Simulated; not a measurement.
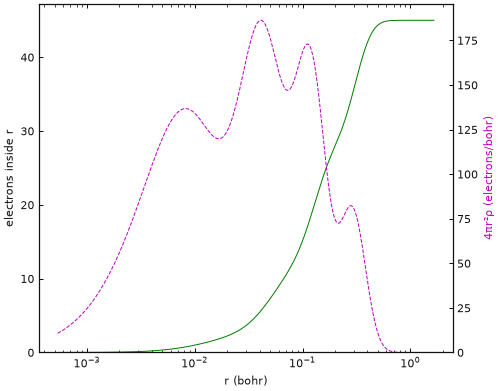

The Pu⁴⁹⁺ ion; electrons: [Kr] 4d9. Method: scalar-relativistic Kohn-Sham, r2SCAN, spin-unpolarised, spherical densities, finite nucleus; computed with the in-house radial solver.

```
Z 94
configuration [Kr] 4d9 5s0 5p0
relativity scalar-relativistic
functional r2scan,r2scan
spin unpolarised
nucleus finite rms 5.8948 fm
c 137.035999084
```

The plot shows the number of electrons inside radius r (solid) and the radial density 4πr²ρ (dashed).

### What does the plot show?

The count levels off at 45 electrons. Half of them lie within 0.145 bohr, 90 % within 0.369 bohr and 99 % within 0.523 bohr. The radial density has minima at 0.0167, 0.0732 and 0.215 bohr, where the count stands at 1.8, 10.9 and 29.1; these part the shells that the density resolves.

Time and hardware: the run behind this took 0.12 s (wall time) on one thread (processor not recorded).
